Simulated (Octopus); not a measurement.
**A workflow on SnH3F (SMILES [F][SnH3])**

Aim: a series of 11 runs (PZ81 LDA) of SnH3F. The setting varied is the potential filter, box margin. 

Program for the calculation: Octopus 16.4.

3 further runs of the same task are left out: 3 set aside as unsound or not needed.

## (1) The structure to begin with

SnH3F has 5 atoms, charge 0, and is taken as a singlet. SMILES: `[F][SnH3]`. Geometry: relaxed at PBE0-D4/def2-TZVP.

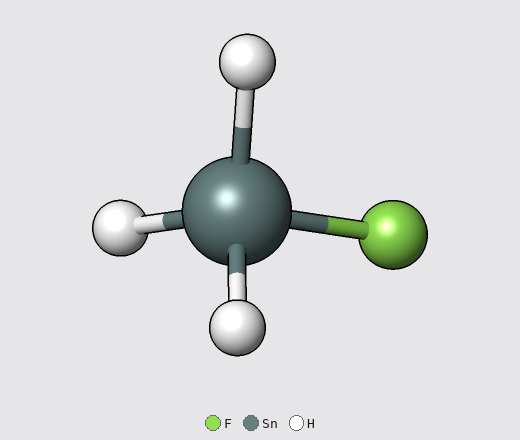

The structure, seen from a chosen angle (fluorine green, tin teal, hydrogen white).

## (2) Energy and gradient at PZ81 LDA (scalar, in the pseudopotentials, sg15 potentials, box margin 5 angstrom, extra states 0, grid spacing 0.195 angstrom, mix field default) (run 1)

Command:

```sh
$ OMP_NUM_THREADS=1 octopus > gs.log
```

Standard output:

```text
Version                : 16.4
************************** Calculation Mode **************************
Input: [CalculationMode = gs]
Input: [SpinComponents = unpolarized]
******************************* Space ********************************
Octopus will run in 3 dimension(s).
Octopus will treat the system as periodic in 0 dimension(s).
Input: [AllElectronType = no]
Input: [PseudopotentialSet = sg15]
Reading Coordinates from Coordinates block
****************************** Species *******************************
  Species 'F'
    type             : pseudopotential
    file format      : UPF2
    valence charge   : 7.0
    atomic number    :   9
    form on file     : kleinman-bylander
    lmax             : 1
    llocal           : -1
    projectors per l : 2
    total projectors : 4
    application form : kleinman-bylander
    orbitals         :  0
    bound orbitals   :  0
  Species 'Sn'
    type             : pseudopotential
    file format      : UPF2
    valence charge   : 14.0
    atomic number    :  50
    form on file     : kleinman-bylander
    lmax             : 2
    llocal           : -1
    projectors per l : 2
    total projectors : 6
    application form : kleinman-bylander
    orbitals         :  0
    bound orbitals   :  0
  Species 'H'
    type             : pseudopotential
    file format      : UPF2
    valence charge   : 1.0
    atomic number    :   1
    form on file     : kleinman-bylander
    lmax             : 0
    llocal           : -1
    projectors per l : 2
    total projectors : 2
    application form : kleinman-bylander
    orbitals         :  0
    bound orbitals   :  0
Refinement of some symmetry elements was terminated before convergence was reached.
Some symmetry elements may remain unidentified.
***************************** Symmetries *****************************
Symmetry elements : (sigma)
Symmetry group    : Cs
Input: [CurvMethod = curv_affine]
Input: [DerivativesStencil = stencil_star]
Input: [SmearingFunction = semiconducting]
Input: [SymmetrizeDensity = no]
******************************* States *******************************
Total electronic charge  =       24.000
Number of states         =       12
States block-size        =        4
************************** Parallelization ***************************
Info: Octopus will run in *serial*
******************************** Grid ********************************
Simulation Box:
  Type = minimum
  Radius  [A] =   5.000
Main mesh:
  Spacing [A] = ( 0.195, 0.195, 0.195)    volume/point [A^3] =      0.00741
  # inner mesh =     134130
  # total mesh =     183385
  Grid Cutoff [eV] =   988.902370    Grid Cutoff [Ry] =    72.682990
Input: [StatesPack = yes]
** Warning:
**   The XCFunctional that you selected does not match the one used
**   to generate the pseudopotentials.
Input: [StatesOrthogonalization = cholesky_serial]
**************************** Theory Level ****************************
Input: [TheoryLevel = kohn_sham]
Exchange-correlation:
  Exchange
    Slater exchange (LDA)
  Correlation
    Perdew & Zunger (Modified) (LDA)
****************************** Hartree *******************************
Input: [DressedOrbitals = no]
The chosen Poisson solver is 'interpolating scaling functions'
Input: [FilterPotentials = filter_none]
Info: Pseudopotential for F
  Radii for localized parts:
    local part     =  1.2 A
    non-local part =  0.8 A
    orbitals       =  0.0 A
Info: Pseudopotential for Sn
  Radii for localized parts:
    local part     =  1.5 A
    non-local part =  1.6 A
    orbitals       =  0.0 A
Info: Pseudopotential for H
  Radii for localized parts:
    local part     =  1.0 A
    non-local part =  0.6 A
    orbitals       =  0.0 A
Input: [RelativisticCorrection = non_relativistic]
Input: [DFTULevel = dft_u_none]
Input: [MagneticConstrain = 0]
****************** Approximate memory requirements *******************
Mesh
  global  :       1.4 MiB
  local   :       5.6 MiB
  total   :       7.0 MiB
States
  real    :      16.8 MiB (par_kpoints + par_states + par_domains)
  complex :      33.6 MiB (par_kpoints + par_states + par_domains)
Info: Generating external potential
      done.
Input: [InteractionTiming = timing_exact]
Info: Octopus initialization completed.
Info: Starting calculation mode.
Info: Allocating ground state wave-functions
      Block       1 contains       4 states:       1 -       4
      Block       2 contains       4 states:       5 -       8
      Block       3 contains       4 states:       9 -      12
Info: Ground-state allocation done.
Info: Could not find 'restart/gs' directory for restart.
Info: No restart information will be read.
** Warning:
**   Unable to read wavefunctions.
**   Starting from scratch!
**************************** Eigensolver *****************************
Input: [Eigensolver = cg]
Input: [Preconditioner = pre_filter]
Input: [PreconditionerFilterFactor = 0.5000]
Input: [SubspaceDiagonalization = standard]
Input: [MixField = potential] (what to mix during SCF cycles)
Input: [MixingScheme = broyden]
Info: Mixing uses    4 steps and restarts after   20 steps.
Input: [LCAOStart = lcao_states]
Input: [LCAOScaleFactor = 1.000]
Input: [LCAOMaximumOrbitalRadius = 10.58 A]
** Warning:
**   The are no atomic orbitals available, cannot do LCAO.
Info: Unnormalized total charge =     23.907519
Info: Renormalized total charge =     24.000000
Info: Setting up Hamiltonian.
Orthogonalizing wavefunctions.
Info: Ground-state restart information will be written to 'restart/gs'.
Info: SCF using real wavefunctions.
Info: Starting SCF iteration.
*********************** SCF CYCLE ITER #    1 ************************
 etot  =  1.72504752E+03 abs_ev   =  1.75E+04 rel_ev   =  1.31E+01
 ediff =        6.34E+01 abs_dens =  4.22E+01 rel_dens =  1.76E+00
Converged eigenvectors: 0
#  State  Eigenvalue [eV]  Occupation    Error
      1        4.470343    2.000000   ( 1.6E+00)
      2       55.690454    2.000000   ( 2.9E+00)
      3       57.089680    2.000000   ( 3.1E+00)
      4       57.761211    2.000000   ( 3.1E+00)
      5       59.071220    2.000000   ( 3.1E+00)
      6       59.422285    2.000000   ( 3.1E+00)
      7       60.297294    2.000000   ( 3.1E+00)
      8       60.822522    2.000000   ( 3.1E+00)
      9       61.850351    2.000000   ( 3.1E+00)
     10       62.474472    2.000000   ( 3.1E+00)
     11       63.380372    2.000000   ( 3.1E+00)
     12       64.125467    2.000000   ( 3.1E+00)
                                                                     ^
*********************** SCF CYCLE ITER #    2 ************************
 etot  = -4.20335088E+03 abs_ev   =  3.03E+03 rel_ev   =  1.79E+00
 ediff =        2.18E+02 abs_dens =  4.48E+01 rel_dens =  1.87E+00
Converged eigenvectors: 0
#  State  Eigenvalue [eV]  Occupation    Error
      1      -88.547677    2.000000   ( 3.1E-01)
      2      -84.911122    2.000000   ( 5.5E-01)
      3      -84.826750    2.000000   ( 4.9E-01)
      4      -84.760614    2.000000   ( 4.7E-01)
      5      -84.133614    2.000000   ( 5.4E-01)
      6      -83.416375    2.000000   ( 6.4E-01)
      7      -66.762692    2.000000   ( 5.4E-01)
      8      -65.514906    2.000000   ( 5.5E-01)
      9      -63.483065    2.000000   ( 6.2E-01)
     10      -56.826547    2.000000   ( 6.1E-01)
     11      -43.885985    2.000000   ( 6.6E-01)
     12      -39.076113    2.000000   ( 6.7E-01)
                                                                     ^
[eigenvalue tables of the cycles between left out]
*********************** SCF CYCLE ITER #    3 ************************
 etot  = -3.65594381E+03 abs_ev   =  4.01E+02 rel_ev   =  3.11E-01
 ediff =        2.01E+01 abs_dens =  3.51E+00 rel_dens =  1.46E-01
*********************** SCF CYCLE ITER #    4 ************************
 etot  = -3.11679716E+03 abs_ev   =  3.37E+02 rel_ev   =  3.54E-01
 ediff =        1.98E+01 abs_dens =  3.63E+00 rel_dens =  1.51E-01
*********************** SCF CYCLE ITER #    5 ************************
 etot  = -2.94203280E+03 abs_ev   =  9.00E+01 rel_ev   =  1.04E-01
 ediff =        6.42E+00 abs_dens =  2.21E+00 rel_dens =  9.19E-02
*********************** SCF CYCLE ITER #    6 ************************
 etot  = -2.97302721E+03 abs_ev   =  1.26E+01 rel_ev   =  1.44E-02
 ediff =        1.14E+00 abs_dens =  3.38E-01 rel_dens =  1.41E-02
*********************** SCF CYCLE ITER #    7 ************************
 etot  = -2.38915499E+03 abs_ev   =  4.46E+02 rel_ev   =  1.04E+00
 ediff =        2.15E+01 abs_dens =  2.91E+00 rel_dens =  1.21E-01
*********************** SCF CYCLE ITER #    8 ************************
 etot  = -2.32415559E+03 abs_ev   =  5.20E+00 rel_ev   =  1.22E-02
 ediff =        2.39E+00 abs_dens =  1.27E+00 rel_dens =  5.27E-02
*********************** SCF CYCLE ITER #    9 ************************
 etot  = -2.33254698E+03 abs_ev   =  1.46E+01 rel_ev   =  3.33E-02
 ediff =        3.08E-01 abs_dens =  4.63E-01 rel_dens =  1.93E-02
*********************** SCF CYCLE ITER #   10 ************************
 etot  = -2.33482432E+03 abs_ev   =  4.25E+00 rel_ev   =  9.77E-03
 ediff =        8.37E-02 abs_dens =  2.28E-01 rel_dens =  9.50E-03
*********************** SCF CYCLE ITER #   11 ************************
 etot  = -2.33549489E+03 abs_ev   =  1.10E+00 rel_ev   =  2.51E-03
 ediff =        2.46E-02 abs_dens =  1.18E-01 rel_dens =  4.94E-03
*********************** SCF CYCLE ITER #   12 ************************
 etot  = -2.33122974E+03 abs_ev   =  2.92E+00 rel_ev   =  6.74E-03
 ediff =        1.57E-01 abs_dens =  3.55E-02 rel_dens =  1.48E-03
*********************** SCF CYCLE ITER #   13 ************************
 etot  = -2.33165375E+03 abs_ev   =  1.40E-01 rel_ev   =  3.24E-04
 ediff =        1.56E-02 abs_dens =  1.45E-02 rel_dens =  6.02E-04
*********************** SCF CYCLE ITER #   14 ************************
 etot  = -2.33244149E+03 abs_ev   =  3.01E-01 rel_ev   =  6.95E-04
 ediff =        2.89E-02 abs_dens =  1.15E-02 rel_dens =  4.80E-04
*********************** SCF CYCLE ITER #   15 ************************
 etot  = -2.33238536E+03 abs_ev   =  5.08E-02 rel_ev   =  1.17E-04
 ediff =        2.06E-03 abs_dens =  4.06E-03 rel_dens =  1.69E-04
*********************** SCF CYCLE ITER #   16 ************************
 etot  = -2.33232704E+03 abs_ev   =  2.64E-02 rel_ev   =  6.08E-05
 ediff =        2.14E-03 abs_dens =  1.12E-03 rel_dens =  4.66E-05
*********************** SCF CYCLE ITER #   17 ************************
 etot  = -2.33231507E+03 abs_ev   =  7.43E-03 rel_ev   =  1.71E-05
 ediff =        4.40E-04 abs_dens =  3.19E-04 rel_dens =  1.33E-05
*********************** SCF CYCLE ITER #   18 ************************
 etot  = -2.33231507E+03 abs_ev   =  7.06E-05 rel_ev   =  1.63E-07
 ediff =        1.41E-07 abs_dens =  1.58E-04 rel_dens =  6.58E-06
*********************** SCF CYCLE ITER #   19 ************************
 etot  = -2.33231673E+03 abs_ev   =  4.20E-04 rel_ev   =  9.68E-07
 ediff =        6.09E-05 abs_dens =  4.53E-05 rel_dens =  1.89E-06
*********************** SCF CYCLE ITER #   20 ************************
 etot  = -2.33231660E+03 abs_ev   =  2.33E-04 rel_ev   =  5.37E-07
 ediff =        4.91E-06 abs_dens =  2.47E-05 rel_dens =  1.03E-06
*********************** SCF CYCLE ITER #   21 ************************
 etot  = -2.33231647E+03 abs_ev   =  1.47E-04 rel_ev   =  3.40E-07
 ediff =        4.62E-06 abs_dens =  1.17E-05 rel_dens =  4.89E-07
Converged eigenvectors: 0
#  State  Eigenvalue [eV]  Occupation    Error
      1      -28.450449    2.000000   ( 2.0E-06)
      2      -26.236113    2.000000   ( 6.9E-07)
      3      -26.212738    2.000000   ( 1.0E-06)
      4      -26.073860    2.000000   ( 1.4E-06)
      5      -26.053897    2.000000   ( 2.9E-07)
      6      -25.536591    2.000000   ( 2.2E-06)
      7      -13.468769    2.000000   ( 2.2E-06)
      8       -9.719609    2.000000   ( 1.4E-06)
      9       -9.405315    2.000000   ( 4.6E-07)
     10       -9.387023    2.000000   ( 3.0E-07)
     11       -8.063310    2.000000   ( 1.8E-06)
     12       -8.046999    2.000000   ( 9.5E-07)
                                                                     ^
*********************** SCF CYCLE ITER #   22 ************************
 etot  = -2.33231652E+03 abs_ev   =  1.15E-04 rel_ev   =  2.66E-07
 ediff =        1.73E-06 abs_dens =  4.11E-06 rel_dens =  1.71E-07
Converged eigenvectors: 0
#  State  Eigenvalue [eV]  Occupation    Error
      1      -28.450458    2.000000   ( 5.4E-07)
      2      -26.236114    2.000000   ( 3.1E-07)
      3      -26.212739    2.000000   ( 4.0E-07)
      4      -26.073860    2.000000   ( 6.1E-07)
      5      -26.053900    2.000000   ( 1.1E-07)
      6      -25.536598    2.000000   ( 5.9E-07)
      7      -13.468774    2.000000   ( 7.1E-07)
      8       -9.719618    2.000000   ( 6.1E-07)
      9       -9.405321    2.000000   ( 2.1E-07)
     10       -9.387031    2.000000   ( 1.1E-07)
     11       -8.063314    2.000000   ( 6.2E-07)
     12       -8.047006    2.000000   ( 7.0E-07)
                                                                     ^
Info: SCF converged in   22 iterations
** Warning:
**   Some of the states are not fully converged!
Info: Number of matrix-vector products:       3952
Octopus emitted 4 warnings.
```

Wall time 16 s (1 thread of AMD EPYC 9R45 (Zen 5), shared host); peak memory 0.14 GiB.

[end of part 1 of 4]
